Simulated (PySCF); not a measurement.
NMR shielding calculation, with input and output: C₄H₇FGe

- system: C₄H₇FGe, SMILES FC1=C[CH2][GeH2][CH2]1
- method: GIAO PBE0/pcSseg-1 NMR shielding, non-relativistic, IEF-PCM methanol (PySCF 2.14.0)

The geometry comes from this level: PBE0-D3(BJ)/def2-SVP. It belongs to a series of runs on one base structure; here: solvent methanol. Figures and captions count atoms from 1; the log counts them from 0 in places.

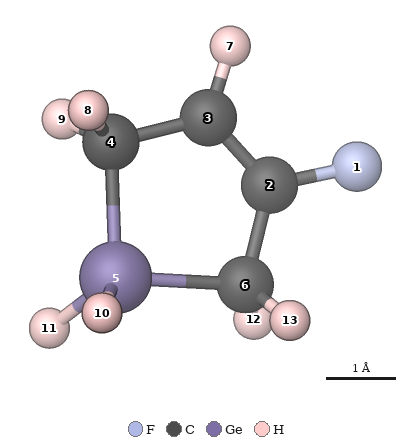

**Figure 1.** The input geometry (ball-and-stick view, seen at a tilt; atoms are numbered from 1 in the order of the input). Sticks mark near contacts. Bond lengths as drawn: C–C 1.34 to 1.50 Å, C–F 1.34 Å, C–Ge 1.97 to 1.98 Å, C–H 1.09 to 1.10 Å and Ge–H 1.54 Å.

Key numbers

| quantity | value |
| --- | --- |
| outcome | converged |
| total energy | −2332.671664 hartree |
| HOMO | −6.92 eV |
| LUMO | 0.66 eV |
| dipole moment | 1.87 D |
| isotropic shielding, F | 281.2 ppm |
| isotropic shielding, C | 11.5 to 173.5 ppm |
| isotropic shielding, Ge | 1448.9 ppm |
| isotropic shielding, H | 25.7 to 29.4 ppm |
| hardware | 1 CPU thread, shared host |
| wall time | 31 s |
| peak memory | 1 GiB |

Spin–orbit coupling is left out, which matters for the heavy atoms.

The input
```
{"job": {"kind": "nmr", "xc": "PBE0", "basis": "pcSseg-1", "solvent": "methanol", "pop": false}, "charge": 0, "multiplicity": 1}
F     -1.957052    -1.024554     0.670715
C     -0.810985    -0.432098     0.320220
C      0.367611    -1.047781     0.479498
C      1.625638    -0.343831     0.061837
Ge     0.958209     1.424349    -0.512771
C     -0.936872     0.936465    -0.262124
H      0.394004    -2.055764     0.904959
H      2.350090    -0.259269     0.888389
H      2.142847    -0.872559    -0.756389
H      1.393241     2.563916     0.426170
H      1.303264     1.796101    -1.965577
H     -1.500090     0.911481    -1.209664
H     -1.476785     1.613356     0.418953
```

The first line tells a small driver script what to run in PySCF; the rest is the geometry in Å.

Command:
```bash
OMP_NUM_THREADS=1 python <driver script> task.json out
```

Log
```
coarse grid: 50744 points
cycle   1  E = -2332.5853507239  dE =  3.191e-02  |g| = 9.629e-01  |ddm| = 3.371e+00
cycle   2  E = -2332.5411631262  dE =  4.419e-02  |g| = 1.038e+00  |ddm| = 1.012e+00
cycle   3  E = -2332.6685701115  dE = -1.274e-01  |g| = 1.184e-01  |ddm| = 6.381e-01
cycle   4  E = -2332.6707772915  dE = -2.207e-03  |g| = 6.323e-02  |ddm| = 1.203e-01
cycle   5  E = -2332.6716572255  dE = -8.799e-04  |g| = 7.138e-03  |ddm| = 4.885e-02
cycle   6  E = -2332.6716663087  dE = -9.083e-06  |g| = 3.373e-03  |ddm| = 7.732e-03
cycle   7  E = -2332.6716683577  dE = -2.049e-06  |g| = 6.289e-04  |ddm| = 2.662e-03
final grid: 107080 points
cycle   8  E = -2332.6716639131  dE =  1.486e-08  |g| = 8.454e-04  |ddm| = 1.681e-03
cycle   9  E = -2332.6716637977  dE =  1.154e-07  |g| = 1.209e-03  |ddm| = 1.406e-03
cycle  10  E = -2332.6716640320  dE = -2.343e-07  |g| = 6.690e-05  |ddm| = 8.215e-04
cycle  11  E = -2332.6716640330  dE = -1.010e-09  |g| = 1.840e-05  |ddm| = 7.063e-05
cycle  12  E = -2332.6716640331  dE = -5.730e-11  |g| = 3.809e-06  |ddm| = 1.460e-05
```

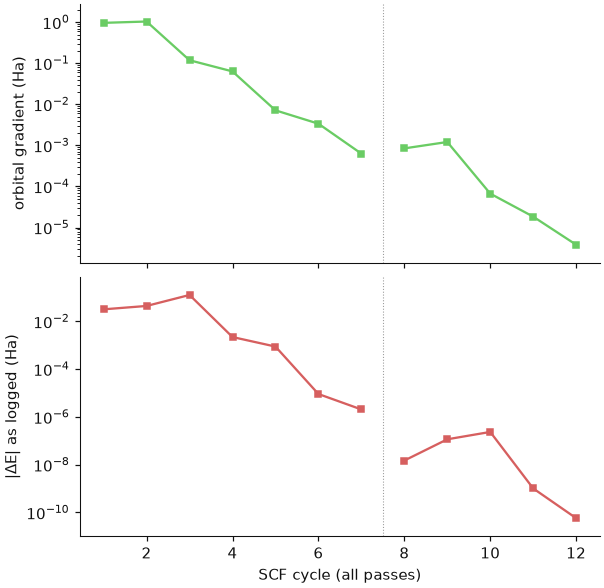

**Figure 2.** Convergence of the self-consistent field: orbital gradient and size of the energy change against the SCF cycle. The dotted line marks the change from a coarse to the final integration grid. The first 7 cycles use a coarse grid, the final grid takes over at cycle 8, and the field converges after 12 cycles in all.

```
converged SCF energy = -2332.6716640331

GIAO shielding tensors (ppm)
atom      isotropic    diamagn.    paramagn.     s11        s22        s33       span
  0 F      281.232     475.768    -194.536    176.152    285.347    382.196    206.044
  1 C       11.462     251.581    -240.120    -86.293     44.644     76.033    162.326
  2 C       72.095     257.281    -185.185    -21.003     96.238    141.052    162.055
  3 C      173.505     251.025     -77.520    162.366    164.305    193.843     31.477
  4 Ge    1448.916    2754.322   -1305.406   1348.825   1447.304   1550.620    201.795
  5 C      171.414     253.367     -81.953    155.867    164.324    194.050     38.182
  6 H       25.730      30.375      -4.644     22.696     25.977     28.517      5.821
  7 H       29.393      28.945       0.448     24.435     26.413     37.332     12.897
  8 H       29.336      29.082       0.254     24.392     26.347     37.268     12.876
  9 H       26.911      27.963      -1.052     20.911     21.488     38.334     17.423
 10 H       26.830      27.871      -1.041     20.900     21.333     38.258     17.358
 11 H       29.261      29.202       0.058     24.369     26.770     36.644     12.276
 12 H       29.382      29.046       0.336     24.467     26.953     36.726     12.259
```

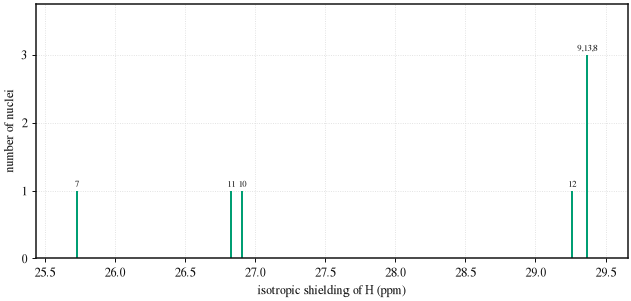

**Figure 3.** Isotropic shieldings of the hydrogen nuclei in this fixed geometry, labelled by atom number; shielding grows to the right, so chemical shift grows to the left. The least shielded is H7 (25.7 ppm), the most shielded H8 (29.4 ppm).

Hardware used: one thread of Arm Neoverse N1. The machine was shared with other jobs.
